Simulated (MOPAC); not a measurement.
# Geometry relaxation, with input and output: Si$_{3}$NH$_{9}$ (part 1 of 2)

Si$_{3}$NH$_{9}$, SMILES [SiH3]N([SiH3])[SiH3], computed with MNDO, closed shell (MOPAC 23.2.5).

The atoms were displaced at random from an optimised geometry.

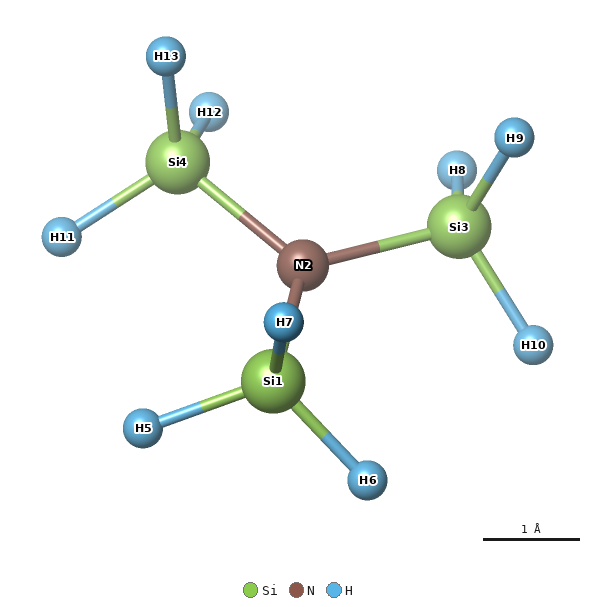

Fig. 1: The input geometry (ball-and-stick view, seen at a tilt; atoms are numbered from 1 in the order of the input). Bond lengths as drawn: H–Si 1.44 to 1.48 Å and N–Si 1.74 to 1.76 Å.

### Summary

```csv
quantity,value
outcome,converged
total energy,−22.055820 hartree
dispersion energy,0.000000 hartree
heat of formation,−59.81 kcal/mol
basis functions,25
largest force,0.000 eV/Å
HOMO,−9.92 eV
LUMO,2.36 eV
dipole moment,0.00 D
hardware,"1 thread of Arm Neoverse N1, 16 GiB of memory available, shared host"
wall time,0.62 s
peak memory,0.073 GiB
```

Notes on the run: HEAT OF FORMATION IS ESSENTIALLY STATIONARY. MOPAC's energies along a path are heats of formation.

### The input (h9nsi3.mop)
```
GNORM=0.01 MULLIK EF CYCLES=300 GRADIENTS DISP MNDO AUX(PRECISION=6) T=10M THREADS=1
H9NSi3 charge 0

Si    -0.538612 1     1.439690 1    -0.833256 1
N     -0.134852 1     0.001267 1     0.075140 1
Si     0.771112 1     0.130957 1     1.549413 1
Si    -0.272093 1    -1.563264 1    -0.716406 1
H     -1.685416 1     1.105559 1    -1.679251 1
H     -0.854820 1     2.464303 1     0.126491 1
H      0.613833 1     1.832124 1    -1.673270 1
H      0.515858 1    -1.064705 1     2.333786 1
H      2.201708 1     0.278669 1     1.269786 1
H      0.298896 1     1.323445 1     2.248066 1
H     -1.466317 1    -1.538072 1    -1.525706 1
H     -0.394316 1    -2.572692 1     0.338191 1
H      0.924455 1    -1.822228 1    -1.544658 1
```

Launch command:
```bash
mopac h9nsi3.mop
```

### Output
```
MOPAC v23.2.5
MNDO CALCULATION RESULTS

 *  MNDO       - The MNDO Hamiltonian to be used
 *  EF         - USE EF ROUTINE FOR MINIMUM SEARCH
 *  THREADS=1  - MULTI-THREADING NOT USED
 *  CYCLES=    - DO A MAXIMUM OF 300 STEPS
 *  GNORM      - EXIT WHEN GRADIENT NORM DROPS BELOW 0.010
 *  AUX        - OUTPUT AUXILIARY INFORMATION
 *  GRADIENTS  - ALL GRADIENTS TO BE PRINTED
 *  DISP       - PRINT DISPERSION AND HYDROGEN BOND ENERGIES
 *  MULLIK     - THE MULLIKEN ANALYSIS TO BE PERFORMED
GNORM=0.01 MULLIK EF CYCLES=300 GRADIENTS DISP MNDO AUX(PRECISION=6) T=10M THREADS=1
 H9NSi3 charge 0

   ATOM   CHEMICAL          X               Y               Z
  NUMBER   SYMBOL      (ANGSTROMS)     (ANGSTROMS)     (ANGSTROMS)

     1      Si         -0.53861200  *   1.43969000  *  -0.83325600  *
     2       N         -0.13485200  *   0.00126700  *   0.07514000  *
     3      Si          0.77111200  *   0.13095700  *   1.54941300  *
     4      Si         -0.27209300  *  -1.56326400  *  -0.71640600  *
     5       H         -1.68541600  *   1.10555900  *  -1.67925100  *
     6       H         -0.85482000  *   2.46430300  *   0.12649100  *
     7       H          0.61383300  *   1.83212400  *  -1.67327000  *
     8       H          0.51585800  *  -1.06470500  *   2.33378600  *
     9       H          2.20170800  *   0.27866900  *   1.26978600  *
    10       H          0.29889600  *   1.32344500  *   2.24806600  *
    11       H         -1.46631700  *  -1.53807200  *  -1.52570600  *
    12       H         -0.39431600  *  -2.57269200  *   0.33819100  *
    13       H          0.92445500  *  -1.82222800  *  -1.54465800  *

          CARTESIAN COORDINATES

    NO.       ATOM           X           Y           Z

     1        Si         -0.5386      1.4397     -0.8333
     2         N         -0.1349      0.0013      0.0751
     3        Si          0.7711      0.1310      1.5494
     4        Si         -0.2721     -1.5633     -0.7164
     5         H         -1.6854      1.1056     -1.6793
     6         H         -0.8548      2.4643      0.1265
     7         H          0.6138      1.8321     -1.6733
     8         H          0.5159     -1.0647      2.3338
     9         H          2.2017      0.2787      1.2698
    10         H          0.2989      1.3234      2.2481
    11         H         -1.4663     -1.5381     -1.5257
    12         H         -0.3943     -2.5727      0.3382
    13         H          0.9245     -1.8222     -1.5447

           Empirical Formula: H9 N Si3  =    13 atoms

      MOLECULAR POINT GROUP   :   C3v

      RHF CALCULATION, NO. OF DOUBLY OCCUPIED LEVELS = 13

          Geometry optimization using EF

          DIAGONAL MATRIX USED AS START HESSIAN
```

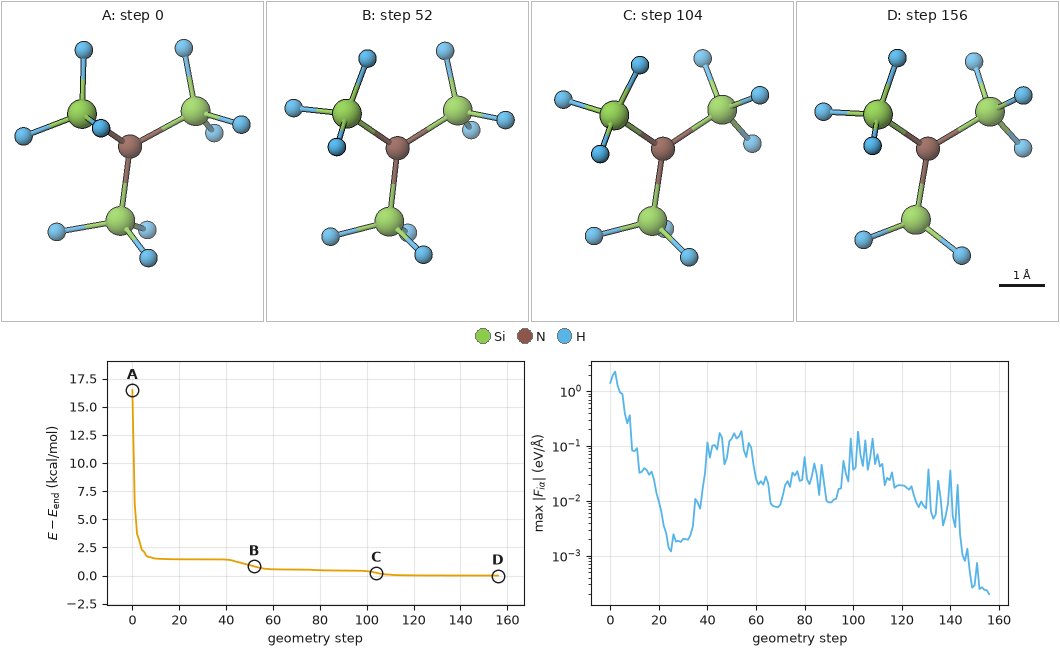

Fig. 2: Frames of the relaxation (ball-and-stick view, seen at a tilt) above the curves, on which the letters mark them (steps are counted from 0).

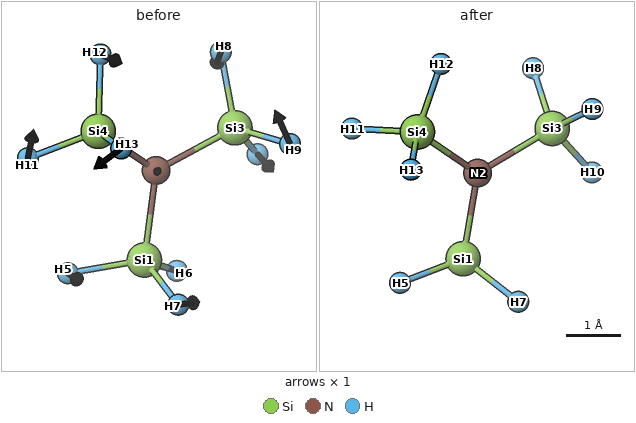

Fig. 3: Before (left) and after (right) the relaxation, at one scale (ball-and-stick view, seen at a tilt). The black arrows give the displacements, at true length. Over 156 geometry steps the energy falls by 16.5 kcal/mol. Largest force component: 1.4 eV/Å at the start, 0.0002 eV/Å at the end. H9 moves most after the best rigid fit: 0.74 Å. Largest moves by element: H 0.74 Å, N 0.15 Å, Si 0.03 Å. Among the contacts that change: Si1–H7 1.479 → 1.384 Å, Si3–H9 1.465 → 1.384 Å, Si1–H5 1.464 → 1.383 Å, Si3–H8 1.453 → 1.384 Å. Among the angles that change: N2–Si1–H6 106.9° → 109.9°, H5–Si1–H6 112.1° → 109.4°, N2–Si4–H11 107.5° → 109.9°. (Atoms are counted from 1 in the order of the input.)

```
 CYCLE:     1 TIME:   0.008 TIME LEFT: 10.00M  GRAD.:   105.867 HEAT: -43.33116
 CYCLE:     2 TIME:   0.000 TIME LEFT: 10.00M  GRAD.:    84.583 HEAT: -53.40493
 CYCLE:     3 TIME:   0.008 TIME LEFT: 10.00M  GRAD.:    73.044 HEAT: -56.10964
 CYCLE:     4 TIME:   0.000 TIME LEFT: 10.00M  GRAD.:    57.353 HEAT: -56.72034
 CYCLE:     5 TIME:   0.000 TIME LEFT: 10.00M  GRAD.:    38.362 HEAT: -57.51122
 CYCLE:     6 TIME:   0.008 TIME LEFT: 10.00M  GRAD.:    34.013 HEAT: -57.69601
 CYCLE:     7 TIME:   0.000 TIME LEFT: 10.00M  GRAD.:    17.953 HEAT: -58.07416
 CYCLE:     8 TIME:   0.008 TIME LEFT: 10.00M  GRAD.:    12.860 HEAT: -58.16571
 CYCLE:     9 TIME:   0.000 TIME LEFT: 10.00M  GRAD.:    13.964 HEAT: -58.18881
 CYCLE:    10 TIME:   0.000 TIME LEFT: 10.00M  GRAD.:     4.591 HEAT: -58.27264
[... 137 lines of further cycles ...]
 CYCLE:   148 TIME:   0.000 TIME LEFT:  9.99M  GRAD.:     0.083 HEAT: -59.80604
 CYCLE:   149 TIME:   0.000 TIME LEFT:  9.99M  GRAD.:     0.023 HEAT: -59.80607
 CYCLE:   150 TIME:   0.008 TIME LEFT:  9.99M  GRAD.:     0.014 HEAT: -59.80607
 CYCLE:   151 TIME:   0.000 TIME LEFT:  9.99M  GRAD.:     0.017 HEAT: -59.80606
 CYCLE:   152 TIME:   0.000 TIME LEFT:  9.99M  GRAD.:     0.032 HEAT: -59.80606
 CYCLE:   153 TIME:   0.008 TIME LEFT:  9.99M  GRAD.:     0.015 HEAT: -59.80607
 CYCLE:   154 TIME:   0.008 TIME LEFT:  9.99M  GRAD.:     0.013 HEAT: -59.80606
 CYCLE:   155 TIME:   0.000 TIME LEFT:  9.99M  GRAD.:     0.012 HEAT: -59.80606
 CYCLE:   156 TIME:   0.008 TIME LEFT:  9.99M  GRAD.:     0.011 HEAT: -59.80606
 CYCLE:   157 TIME:   0.000 TIME LEFT:  9.99M  GRAD.:     0.011 HEAT: -59.80606

 HEAT OF FORMATION IS ESSENTIALLY STATIONARY

 -------------------------------------------------------------------------------
 GNORM=0.01 MULLIK EF CYCLES=300 GRADIENTS DISP MNDO AUX(PRECISION=6) T=10M THREADS=1
 H9NSi3 charge 0

     GEOMETRY OPTIMISED USING EIGENVECTOR FOLLOWING (EF).
     SCF FIELD WAS ACHIEVED

                              MNDO CALCULATION

          FINAL HEAT OF FORMATION =        -59.80606 KCAL/MOL =    -250.22857 KJ/MOL

          TOTAL ENERGY            =     -13840.23621 KCAL/MOL = ELECTRONIC ENERGY + CORE-CORE REPULSION
          ENERGY OF ATOMS         =      13780.43015 KCAL/MOL
                              SUM =        -59.80606 KCAL/MOL
          DISPERSION ENERGY       =          0.00000 KCAL/MOL
                              SUM =        -59.80606 KCAL/MOL = FINAL HEAT OF FORMATION

          TOTAL ENERGY            =       -600.16945 EV
          ELECTRONIC ENERGY       =      -2174.77683 EV
          CORE-CORE REPULSION     =       1574.60738 EV
          COSMO AREA              =        160.43 SQUARE ANGSTROMS
          COSMO VOLUME            =        165.45 CUBIC ANGSTROMS

          GRADIENT NORM           =          0.01050          =       0.00291 PER ATOM
          IONIZATION POTENTIAL    =          9.923778 EV
          HOMO LUMO ENERGIES (EV) =         -9.924  2.360
          NO. OF FILLED LEVELS    =         13
          MOLECULAR WEIGHT        =        107.3343         POINT GROUP:  C3h

          MOLECULAR DIMENSIONS (Angstroms)

            Atom       Atom       Distance
            H    13    H    10     4.91625
            H     9    H     6     4.54901
            H     7    H     8     3.79097

          SCF CALCULATIONS        =        167

          WALL-CLOCK TIME         =      0.594 SECONDS
          COMPUTATION TIME        =      0.369 SECONDS

       FINAL  POINT  AND  DERIVATIVES

   PARAMETER     ATOM    TYPE            VALUE        GRADIENT
      1          1 Si    CARTESIAN X    -0.535439     -0.002932  KCAL/ANGSTROM
      2          1 Si    CARTESIAN Y     1.414949     -0.001449  KCAL/ANGSTROM
      3          1 Si    CARTESIAN Z    -0.818263     -0.004623  KCAL/ANGSTROM
      4          2  N    CARTESIAN X    -0.019309     -0.000051  KCAL/ANGSTROM
      5          2  N    CARTESIAN Y     0.001790     -0.000335  KCAL/ANGSTROM
      6          2  N    CARTESIAN Z     0.005883     -0.000133  KCAL/ANGSTROM
      7          3 Si    CARTESIAN X     0.753277     -0.000707  KCAL/ANGSTROM
      8          3 Si    CARTESIAN Y     0.132732      0.004073  KCAL/ANGSTROM
      9          3 Si    CARTESIAN Z     1.531875     -0.001369  KCAL/ANGSTROM
     10          4 Si    CARTESIAN X    -0.276375      0.002048  KCAL/ANGSTROM
     11          4 Si    CARTESIAN Y    -1.542385     -0.001875  KCAL/ANGSTROM
     12          4 Si    CARTESIAN Z    -0.695476      0.002403  KCAL/ANGSTROM
     13          5  H    CARTESIAN X    -1.122776      0.001092  KCAL/ANGSTROM
     14          5  H    CARTESIAN Y     1.050868     -0.000400  KCAL/ANGSTROM
     15          5  H    CARTESIAN Z    -2.016265      0.002040  KCAL/ANGSTROM
     16          6  H    CARTESIAN X    -1.456509      0.001544  KCAL/ANGSTROM
     17          6  H    CARTESIAN Y     2.100632     -0.001476  KCAL/ANGSTROM
     18          6  H    CARTESIAN Z    -0.045391     -0.002910  KCAL/ANGSTROM
     19          7  H    CARTESIAN X     0.550084     -0.001088  KCAL/ANGSTROM
     20          7  H    CARTESIAN Y     2.235994     -0.000925  KCAL/ANGSTROM
     21          7  H    CARTESIAN Z    -1.070021     -0.000984  KCAL/ANGSTROM
     22          8  H    CARTESIAN X     0.019303     -0.001619  KCAL/ANGSTROM
     23          8  H    CARTESIAN Y    -0.544344      0.000419  KCAL/ANGSTROM
     24          8  H    CARTESIAN Z     2.490344      0.001628  KCAL/ANGSTROM
     25          9  H    CARTESIAN X     2.024834      0.000492  KCAL/ANGSTROM
     26          9  H    CARTESIAN Y    -0.409750      0.001056  KCAL/ANGSTROM
     27          9  H    CARTESIAN Z     1.463781      0.000443  KCAL/ANGSTROM
     28         10  H    CARTESIAN X     0.842287     -0.001291  KCAL/ANGSTROM
     29         10  H    CARTESIAN Y     1.468071      0.002485  KCAL/ANGSTROM
     30         10  H    CARTESIAN Z     1.880878     -0.000279  KCAL/ANGSTROM
     31         11  H    CARTESIAN X    -1.631231      0.001215  KCAL/ANGSTROM
     32         11  H    CARTESIAN Y    -1.754053     -0.000411  KCAL/ANGSTROM
     33         11  H    CARTESIAN Z    -0.883578      0.000396  KCAL/ANGSTROM
     34         12  H    CARTESIAN X     0.226277      0.000807  KCAL/ANGSTROM
     35         12  H    CARTESIAN Y    -2.513482     -0.000354  KCAL/ANGSTROM
     36         12  H    CARTESIAN Z     0.151386      0.001623  KCAL/ANGSTROM
     37         13  H    CARTESIAN X     0.370891      0.000490  KCAL/ANGSTROM
     38         13  H    CARTESIAN Y    -1.618466     -0.000809  KCAL/ANGSTROM
     39         13  H    CARTESIAN Z    -1.916568      0.001764  KCAL/ANGSTROM

   ATOM   CHEMICAL          X               Y               Z
  NUMBER   SYMBOL      (ANGSTROMS)     (ANGSTROMS)     (ANGSTROMS)

     1      Si         -0.53543919  *   1.41494899  *  -0.81826289  *
     2       N         -0.01930916  *   0.00178990  *   0.00588326  *
     3      Si          0.75327665  *   0.13273223  *   1.53187472  *
     4      Si         -0.27637509  *  -1.54238534  *  -0.69547640  *
     5       H         -1.12277627  *   1.05086812  *  -2.01626517  *
     6       H         -1.45650872  *   2.10063167  *  -0.04539061  *
     7       H          0.55008362  *   2.23599369  *  -1.07002064  *
     8       H          0.01930278  *  -0.54434350  *   2.49034392  *
     9       H          2.02483391  *  -0.40974969  *   1.46378136  *
    10       H          0.84228665  *   1.46807109  *   1.88087803  *
    11       H         -1.63123120  *  -1.75405273  *  -0.88357773  *
    12       H          0.22627683  *  -2.51348169  *   0.15138566  *
    13       H          0.37089055  *  -1.61846585  *  -1.91656773  *

                             CARTESIAN COORDINATES

   1   Si       -0.535439186     1.414948987    -0.818262889
   2    N       -0.019309164     0.001789904     0.005883260
   3   Si        0.753276648     0.132732232     1.531874719
   4   Si       -0.276375093    -1.542385340    -0.695476403
   5    H       -1.122776274     1.050868117    -2.016265166
   6    H       -1.456508721     2.100631671    -0.045390608
   7    H        0.550083624     2.235993687    -1.070020638
   8    H        0.019302785    -0.544343505     2.490343923
   9    H        2.024833905    -0.409749691     1.463781360
  10    H        0.842286648     1.468071090     1.880878030
  11    H       -1.631231198    -1.754052727    -0.883577728
  12    H        0.226276826    -2.513481685     0.151385663
  13    H        0.370890548    -1.618465854    -1.916567728

           Empirical Formula: H9 N Si3  =    13 atoms

      MOLECULAR POINT GROUP   :   C3h

                  EIGENVALUES
 -33.85392 -19.49229 -19.49184 -18.88411 -13.58036 -13.58020 -13.00698 -11.80000
 -11.79966 -11.68970 -11.59576 -11.59523  -9.92378   2.35990   2.47806   2.47814
   2.67455   2.71831   2.71853   3.26158   3.28600   3.28648   3.38160   4.57387
   4.57396

              NET ATOMIC CHARGES AND DIPOLE CONTRIBUTIONS

  ATOM NO.   TYPE          CHARGE      No. of ELECS.   s-Pop       p-Pop
    1         Si           1.603509        2.3965     0.98632     1.41017
    2          N          -1.294741        6.2947     1.64351     4.65123
    3         Si           1.603473        2.3965     0.98633     1.41020
    4         Si           1.603507        2.3965     0.98631     1.41018
    5          H          -0.389430        1.3894     1.38943
    6          H          -0.391264        1.3913     1.39126
    7          H          -0.391226        1.3912     1.39123
    8          H          -0.391271        1.3913     1.39127
    9          H          -0.391223        1.3912     1.39122
   10          H          -0.389400        1.3894     1.38940
   11          H          -0.391303        1.3913     1.39130
   12          H          -0.389412        1.3894     1.38941
   13          H          -0.391219        1.3912     1.39122
 DIPOLE           X         Y         Z       TOTAL
 POINT-CHG.     0.002     0.001     0.000     0.002
 HYBRID         0.000    -0.000    -0.000     0.000
 SUM            0.002     0.001     0.000     0.002

          ATOMIC ORBITAL ELECTRON POPULATIONS

     Atom    s        px        py        pz
    1 Si   0.98632   0.47180   0.47170   0.46668
    2  N   1.64351   1.78470   1.38097   1.48556
    3 Si   0.98633   0.47312   0.46560   0.47148
    4 Si   0.98631   0.47236   0.46778   0.47004
    5  H   1.38943
    6  H   1.39126
    7  H   1.39123
    8  H   1.39127
    9  H   1.39122
   10  H   1.38940
   11  H   1.39130
   12  H   1.38941
   13  H   1.39122

           MULLIKEN POPULATION ANALYSIS

        MULLIKEN POPULATIONS AND CHARGES

      NO.  ATOM   POPULATION      CHARGE
        1   Si     2.104585      1.895415
        2    N     6.497302     -1.497302
        3   Si     2.104634      1.895366
        4   Si     2.104583      1.895417
        5    H     1.465589     -0.465589
        6    H     1.465376     -0.465376
        7    H     1.465342     -0.465342
        8    H     1.465393     -0.465393
        9    H     1.465337     -0.465337
       10    H     1.465546     -0.465546
       11    H     1.465424     -0.465424
       12    H     1.465555     -0.465555
       13    H     1.465334     -0.465334

          Chemical-Potential Equalization

          Energy                    =                  NaN   kcal/mol
          Pot(1)                    =                  NaN   eV
          Dipole correction(1)      =                  NaN   au

 *                    *
 * JOB ENDED NORMALLY *
 *                    *

 TOTAL JOB TIME:             0.60 SECONDS

 == MOPAC DONE ==
```

### Trajectory as extended XYZ (Å, eV, eV/Å), 17 of the 157 frames kept, from step=0 to step=156
```
13
Properties=species:S:1:pos:R:3:forces:R:3 step=0 energy=-1.87902
Si   -0.5386    1.4397   -0.8333   -0.1006  -0.3311  -0.0820
N    -0.1349    0.0013    0.0751    0.8595  -0.2372  -0.9423
Si    0.7711    0.1310    1.5494   -0.2116   0.2159   0.4099
Si   -0.2721   -1.5633   -0.7164   -0.0447   0.0878   0.4515
H    -1.6854    1.1056   -1.6793    1.1764   0.5200   0.7797
H    -0.8548    2.4643    0.1265    0.2310  -0.6451  -0.9240
H     0.6138    1.8321   -1.6733   -1.3109  -0.3993   0.9351
H     0.5159   -1.0647    2.3338    0.3746   1.1190  -0.6169
H     2.2017    0.2787    1.2698   -1.4145  -0.1958   0.2595
H     0.2989    1.3234    2.2481    0.5683  -1.1797  -0.5584
H    -1.4663   -1.5381   -1.5257    1.0496  -0.1613   0.5662
H    -0.3943   -2.5727    0.3382    0.1767   0.9139  -1.2062
H     0.9245   -1.8222   -1.5447   -1.3537   0.2930   0.9279
```
